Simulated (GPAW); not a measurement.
# Charge redistribution in AgPt₃

AgPt₃, cubic, space group Pm3̄m (No. 221); a = 4.003 Å. The map shows the electron density less that of free, spherical, neutral atoms set at the same places, in a plane through a Pt atom and its nearest neighbour. It comes from a density by PBE in GPAW (a 450 eV cutoff and 6 × 6 × 6 k-points). The cell and the atoms were relaxed with PBE first. Red marks more electrons than in the free atoms, blue fewer; grey discs hide the 0.65 Å about each nucleus in or near the plane.

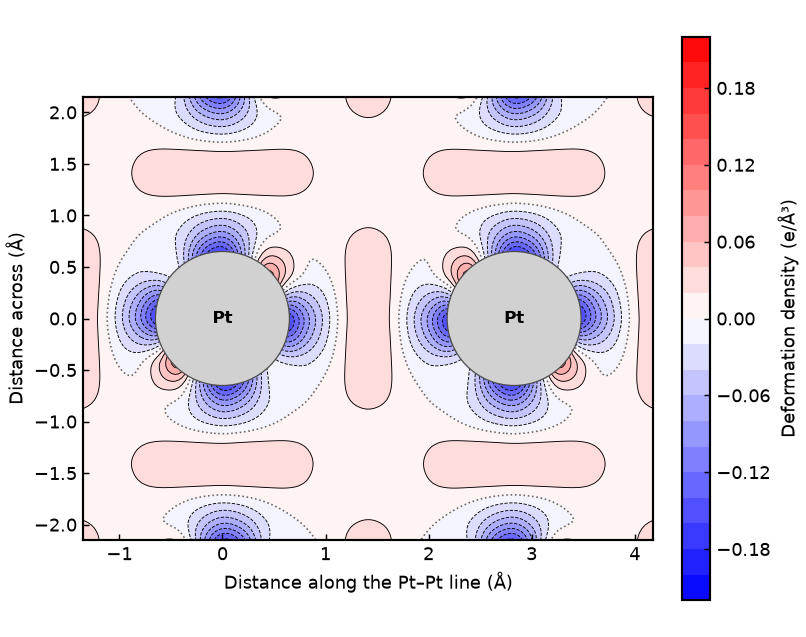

The two atoms are 2.83 Å apart, and the deformation density between them is highest about halfway, at 0.046 e/Å³. There is no strong ridge between the nuclei, as is usual for metals, whose bonding electrons are spread over the whole crystal. Summed over the region nearest to each atom, the charges are Pt −0.02 e and Ag +0.07 e (positive: electrons lost). The structure is taken as given: this run doesn't tell whether it is the form that the compound takes at room conditions.

Values given without a source come from calculations.

Measured cost: 17 s on 4 MPI ranks of Arm Neoverse N1, shared host (GPAW, SCF and density, PBE, AgPt3, 4 atoms, k-mesh 6×6×6, cutoff 450 eV).
